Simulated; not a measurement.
# SnH₂Cl₂O: geometry relaxation (part 2 of 2)

The same run, continued: SnH₂Cl₂O; RKS B3LYP/def2-SVP. It belongs to a series of runs on one base structure; here: start relaxed.

Geometry of the input (Å):
```
Sn 0.0000  0.0000  0.0000
H  0.0000  0.0000  1.7400
Cl 2.2726  0.0000  -0.8025
Cl -1.1351  1.9666  -0.8025
O  -0.9232  -1.5994  -0.6527
H  -1.3778  -2.0650  0.1197
```

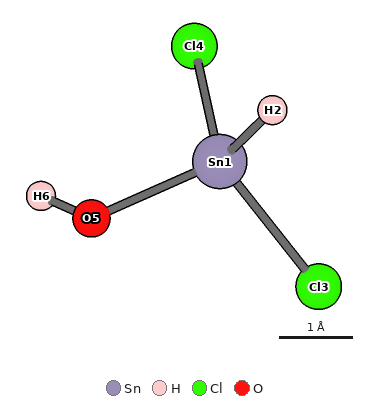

The geometry at step 18 of the log (ball-and-stick view, seen at a tilt; atoms are numbered from 1 in the order of the input).

Trajectory as extended XYZ, continued:
```
6
Properties=species:S:1:pos:R:3:forces:R:3 step=6 energy=-32951.84696
Sn    0.0133    0.0069    0.0758    0.0291   0.0106   0.0069
H     0.0491    0.0807    1.7870    0.0028   0.0053   0.0042
Cl    2.1791   -0.0076   -0.8265   -0.0051   0.0020   0.0006
Cl   -1.1134    1.8803   -0.7962   -0.0112  -0.0025   0.0014
O    -0.8456   -1.6255   -0.6399    0.0132  -0.0219  -0.0123
H    -1.4460   -2.0326    0.0018   -0.0288   0.0065  -0.0009
6
Properties=species:S:1:pos:R:3:forces:R:3 step=7 energy=-32951.84989
Sn    0.0269    0.0020    0.0858    0.0331   0.0416   0.0372
H     0.0669    0.0924    1.7949    0.0131   0.0160   0.0161
Cl    2.1819    0.0011   -0.8375   -0.0002   0.0024   0.0025
Cl   -1.1324    1.8565   -0.7894   -0.0169  -0.0098   0.0006
O    -0.7873   -1.6601   -0.6044   -0.3307  -0.2408   0.1816
H    -1.5194   -1.9898   -0.0474    0.3017   0.1906  -0.2379
6
Properties=species:S:1:pos:R:3:forces:R:3 step=8 energy=-32951.86138
Sn    0.0447   -0.0122    0.1049   -0.0072   0.0191   0.0213
H     0.1123    0.1286    1.8116    0.0092  -0.0059  -0.0177
Cl    2.1886    0.0050   -0.8429   -0.0133  -0.0031   0.0019
Cl   -1.1764    1.8046   -0.7770   -0.0013  -0.0389   0.0047
O    -0.7350   -1.7116   -0.5455   -0.0462  -0.0323   0.0355
H    -1.5977   -1.9122   -0.1491    0.0588   0.0610  -0.0457
6
Properties=species:S:1:pos:R:3:forces:R:3 step=9 energy=-32951.85973 accepted=F
Sn    0.0461   -0.0088    0.1288   -0.0657   0.0116  -0.1773
H     0.1482    0.1150    1.8223   -0.0123   0.0758   0.1446
Cl    2.1687    0.0003   -0.8459    0.1208   0.0262  -0.0426
Cl   -1.2067    1.7750   -0.7954    0.0436  -0.1167   0.0882
O    -0.7029   -1.7353   -0.4841    0.5583   0.1011  -0.1413
H    -1.6169   -1.8441   -0.2237   -0.6446  -0.0979   0.1284
6
Properties=species:S:1:pos:R:3:forces:R:3 step=10 energy=-32951.86501
Sn    0.0514   -0.0158    0.1124   -0.0208   0.0163   0.0028
H     0.1275    0.1335    1.8164    0.0111   0.0024  -0.0008
Cl    2.1901    0.0068   -0.8444   -0.0003  -0.0019  -0.0031
Cl   -1.1926    1.7827   -0.7770    0.0033  -0.0378   0.0102
O    -0.7220   -1.7245   -0.5213   -0.0290  -0.0196   0.0314
H    -1.6180   -1.8806   -0.1842    0.0358   0.0407  -0.0405
6
Properties=species:S:1:pos:R:3:forces:R:3 step=11 energy=-32951.86993
Sn    0.0541   -0.0219    0.1390    0.0049   0.0373  -0.0693
H     0.1640    0.1593    1.8356   -0.0105  -0.0036   0.0196
Cl    2.1743   -0.0050   -0.8504    0.0739   0.0175  -0.0138
Cl   -1.2192    1.7450   -0.7759   -0.0020  -0.0460   0.0348
O    -0.6957   -1.7462   -0.4796   -0.2164  -0.0066   0.1097
H    -1.6410   -1.8290   -0.2667    0.1500   0.0014  -0.0811
6
Properties=species:S:1:pos:R:3:forces:R:3 step=12 energy=-32951.87442
Sn    0.0803   -0.0143    0.1434   -0.1080  -0.2663   0.0882
H     0.2137    0.1780    1.8415    0.0298   0.0198  -0.0559
Cl    2.2100    0.0054   -0.8531   -0.1025  -0.0030   0.0072
Cl   -1.2622    1.6902   -0.7634   -0.0380   0.0893  -0.0559
O    -0.7187   -1.7590   -0.3601    0.1152  -0.0414   0.0187
H    -1.6866   -1.7981   -0.4062    0.1036   0.2015  -0.0024
6
Properties=species:S:1:pos:R:3:forces:R:3 step=13 energy=-32951.86185 accepted=F
Sn    0.0361   -0.0596    0.1829    0.4950   0.4763   0.0205
H     0.2304    0.2166    1.8574   -0.0225  -0.0205   0.0169
Cl    2.1296   -0.0243   -0.8971   -0.0425   0.0236   0.0388
Cl   -1.2656    1.6987   -0.7513    0.0389  -0.3136   0.0801
O    -0.6929   -1.8427   -0.2415   -0.4290   0.1820  -0.0584
H    -1.6012   -1.6865   -0.5484   -0.0398  -0.3479  -0.0979
6
Properties=species:S:1:pos:R:3:forces:R:3 step=14 energy=-32951.89146
Sn    0.0763   -0.0256    0.1637   -0.0125  -0.1354   0.0391
H     0.2358    0.1984    1.8534    0.0220   0.0059  -0.0403
Cl    2.1904   -0.0044   -0.8693   -0.0825   0.0070   0.0161
Cl   -1.2768    1.6700   -0.7580   -0.0196   0.0128  -0.0281
O    -0.7187   -1.7827   -0.2936   -0.1490   0.0081   0.0076
H    -1.6705   -1.7535   -0.4942    0.2415   0.1017   0.0057
6
Properties=species:S:1:pos:R:3:forces:R:3 step=15 energy=-32951.90577
Sn    0.0775   -0.0369    0.1848   -0.0076  -0.0620   0.0086
H     0.2634    0.2135    1.8650    0.0169  -0.0049  -0.0139
Cl    2.1737   -0.0088   -0.8813   -0.0360   0.0052   0.0001
Cl   -1.2939    1.6361   -0.7575   -0.0068  -0.0121  -0.0080
O    -0.7400   -1.7935   -0.2297   -0.1853   0.0572  -0.0033
H    -1.6442   -1.7083   -0.5794    0.2189   0.0165   0.0166
6
Properties=species:S:1:pos:R:3:forces:R:3 step=16 energy=-32951.89736 accepted=F
Sn    0.0753   -0.0406    0.2166    0.0024  -0.0461   0.0194
H     0.3076    0.2247    1.8875   -0.0053   0.0058  -0.0184
Cl    2.1442   -0.0210   -0.9013    0.0133   0.0145  -0.0226
Cl   -1.3182    1.5951   -0.7623    0.0124  -0.0141   0.0222
O    -0.7805   -1.7941   -0.1323   -1.2414   0.2904  -0.7964
H    -1.5919   -1.6619   -0.7063    1.2186  -0.2506   0.7959
6
Properties=species:S:1:pos:R:3:forces:R:3 step=17 energy=-32951.91578
Sn    0.0759   -0.0386    0.1984   -0.0090  -0.0512   0.0082
H     0.2817    0.2203    1.8736    0.0146  -0.0069  -0.0076
Cl    2.1596   -0.0154   -0.8930   -0.0209   0.0060  -0.0076
Cl   -1.3027    1.6220   -0.7549   -0.0053  -0.0071  -0.0054
O    -0.7649   -1.7919   -0.1788   -0.1403   0.0628   0.0009
H    -1.6131   -1.6942   -0.6433    0.1608  -0.0036   0.0115
6
Properties=species:S:1:pos:R:3:forces:R:3 step=18 energy=-32951.92586
Sn    0.0707   -0.0374    0.2124   -0.0073  -0.0317  -0.0034
H     0.2946    0.2238    1.8833    0.0151  -0.0069  -0.0017
Cl    2.1388   -0.0234   -0.9108   -0.0097   0.0039  -0.0063
Cl   -1.3027    1.6211   -0.7518   -0.0061  -0.0060   0.0010
O    -0.7945   -1.7853   -0.1262   -0.1403   0.0574  -0.0193
H    -1.5704   -1.6966   -0.7049    0.1484  -0.0168   0.0296
6
Properties=species:S:1:pos:R:3:forces:R:3 step=19 energy=-32951.93930
Sn    0.0580   -0.0324    0.2277    0.0012  -0.0044   0.0117
H     0.3130    0.2248    1.8939    0.0027  -0.0062  -0.0057
Cl    2.1059   -0.0372   -0.9345    0.0008  -0.0055  -0.0132
Cl   -1.2989    1.6336   -0.7457   -0.0057  -0.0012   0.0084
O    -0.8487   -1.7673   -0.0563   -0.1372   0.0534  -0.0829
H    -1.4928   -1.7194   -0.7831    0.1381  -0.0361   0.0818
6
Properties=species:S:1:pos:R:3:forces:R:3 step=20 energy=-32951.95179
Sn    0.0370   -0.0111    0.2348   -0.0131  -0.0174   0.0100
H     0.3186    0.2331    1.8972    0.0027  -0.0007  -0.0020
Cl    2.0658   -0.0904   -0.9662   -0.0428   0.0208  -0.0056
Cl   -1.3040    1.6861   -0.7094    0.0427  -0.0096  -0.0018
O    -0.9209   -1.7250    0.0048   -0.0614   0.0195  -0.0920
H    -1.3600   -1.7905   -0.8591    0.0719  -0.0126   0.0913
6
Properties=species:S:1:pos:R:3:forces:R:3 step=21 energy=-32951.95124 accepted=F
Sn    0.0183   -0.0006    0.2443    0.0918  -0.0292  -0.0397
H     0.3167    0.2341    1.9040   -0.0178   0.0147   0.0095
Cl    2.0337   -0.1144   -0.9767   -0.0164   0.0539   0.0015
Cl   -1.2963    1.7124   -0.7076    0.0225  -0.0270   0.0181
O    -0.9117   -1.7256    0.0052   -0.0789   0.0229   0.0524
H    -1.3242   -1.8037   -0.8672   -0.0013  -0.0353  -0.0418
6
Properties=species:S:1:pos:R:3:forces:R:3 step=22 energy=-32951.95325
Sn    0.0330   -0.0100    0.2369   -0.0083  -0.0102   0.0077
H     0.3170    0.2322    1.8990    0.0022  -0.0010  -0.0012
Cl    2.0562   -0.0921   -0.9726   -0.0334   0.0154  -0.0044
Cl   -1.2973    1.6946   -0.7079    0.0328  -0.0075   0.0000
O    -0.9295   -1.7214    0.0105   -0.0472   0.0172  -0.0708
H    -1.3429   -1.8012   -0.8640    0.0539  -0.0139   0.0687
6
Properties=species:S:1:pos:R:3:forces:R:3 step=23 energy=-32951.95712
Sn    0.0152   -0.0022    0.2442    0.0005   0.0063  -0.0010
H     0.3108    0.2307    1.9052   -0.0018  -0.0026  -0.0013
Cl    2.0153   -0.1066   -0.9988    0.0023  -0.0019  -0.0033
Cl   -1.2724    1.7350   -0.6950   -0.0010   0.0078   0.0022
O    -0.9715   -1.6996    0.0291   -0.0143  -0.0066  -0.0123
H    -1.2608   -1.8551   -0.8828    0.0142  -0.0030   0.0157
6
Properties=species:S:1:pos:R:3:forces:R:3 step=24 energy=-32951.95694 accepted=F
Sn    0.0073    0.0033    0.2434    0.0018   0.0121   0.0081
H     0.3065    0.2301    1.9043    0.0019   0.0033   0.0024
Cl    2.0009   -0.1181   -1.0094   -0.0035  -0.0034  -0.0015
Cl   -1.2661    1.7576   -0.6839    0.0016   0.0004  -0.0001
O    -0.9924   -1.6877    0.0373   -0.0640  -0.0621  -0.2646
H    -1.2197   -1.8829   -0.8897    0.0622   0.0497   0.2556
6
Properties=species:S:1:pos:R:3:forces:R:3 step=25 energy=-32951.95702 accepted=F
Sn    0.0117   -0.0004    0.2425   -0.0077   0.0046   0.0084
H     0.3077    0.2297    1.9037    0.0008  -0.0023  -0.0010
Cl    2.0097   -0.1111   -1.0038   -0.0024  -0.0048  -0.0028
Cl   -1.2693    1.7459   -0.6892    0.0013   0.0034  -0.0004
O    -0.9830   -1.6941    0.0311    0.0635   0.0464   0.2019
H    -1.2404   -1.8678   -0.8822   -0.0554  -0.0473  -0.2062
6
Properties=species:S:1:pos:R:3:forces:R:3 step=26 energy=-32951.95733
Sn    0.0133   -0.0007    0.2435   -0.0013   0.0020   0.0005
H     0.3096    0.2300    1.9046   -0.0010  -0.0006  -0.0003
Cl    2.0125   -0.1093   -1.0010   -0.0016  -0.0016  -0.0024
Cl   -1.2713    1.7408   -0.6924    0.0013   0.0043   0.0020
O    -0.9764   -1.6970    0.0308   -0.0024   0.0027   0.0066
H    -1.2513   -1.8616   -0.8835    0.0050  -0.0068  -0.0063
6
Properties=species:S:1:pos:R:3:forces:R:3 step=27 energy=-32951.95757
Sn    0.0044    0.0048    0.2465   -0.0031  -0.0068  -0.0198
H     0.3037    0.2311    1.9075    0.0018   0.0010  -0.0009
Cl    1.9925   -0.1224   -1.0153   -0.0013  -0.0014   0.0090
Cl   -1.2616    1.7638   -0.6826   -0.0014  -0.0036   0.0071
O    -0.9949   -1.6868    0.0357   -0.0194  -0.0113  -0.0927
H    -1.2076   -1.8883   -0.8899    0.0234   0.0221   0.0972
6
Properties=species:S:1:pos:R:3:forces:R:3 step=28 energy=-32951.95766
Sn    0.0055    0.0051    0.2426   -0.0002  -0.0084   0.0108
H     0.3061    0.2335    1.9032   -0.0005  -0.0002   0.0004
Cl    1.9992   -0.1258   -1.0089   -0.0028   0.0066  -0.0051
Cl   -1.2689    1.7614   -0.6792    0.0051  -0.0006  -0.0052
O    -0.9916   -1.6875    0.0335   -0.0070   0.0004  -0.0201
H    -1.2139   -1.8845   -0.8891    0.0055   0.0022   0.0192
6
Properties=species:S:1:pos:R:3:forces:R:3 step=29 energy=-32951.95771
Sn    0.0050    0.0039    0.2446   -0.0012   0.0015  -0.0013
H     0.3058    0.2316    1.9052   -0.0011  -0.0013  -0.0005
Cl    1.9959   -0.1215   -1.0117    0.0018  -0.0024  -0.0003
Cl   -1.2640    1.7614   -0.6820   -0.0018   0.0014   0.0010
O    -0.9951   -1.6867    0.0342    0.0071   0.0061   0.0225
H    -1.2110   -1.8865   -0.8884   -0.0048  -0.0053  -0.0215
6
Properties=species:S:1:pos:R:3:forces:R:3 step=30 energy=-32951.95772
Sn    0.0047    0.0047    0.2441   -0.0006  -0.0009   0.0006
H     0.3050    0.2315    1.9050   -0.0002  -0.0001  -0.0014
Cl    1.9955   -0.1231   -1.0122    0.0000  -0.0002   0.0000
Cl   -1.2644    1.7632   -0.6809   -0.0001   0.0003   0.0002
O    -0.9954   -1.6859    0.0345    0.0003   0.0002   0.0013
H    -1.2090   -1.8883   -0.8886    0.0006   0.0006  -0.0007
```

Results in brief:

```tsv
quantity	value
outcome	converged
total energy	−32951.9580 eV
mean-field energy	−32951.9580 eV
largest force (length of the vector) at the end	0.001 eV/Å
hardware	2 threads of Arm Neoverse V1, 24 GiB of memory available, shared host
wall time	69 s (CPU time 2.2 min)
peak memory	0.19 GiB
```
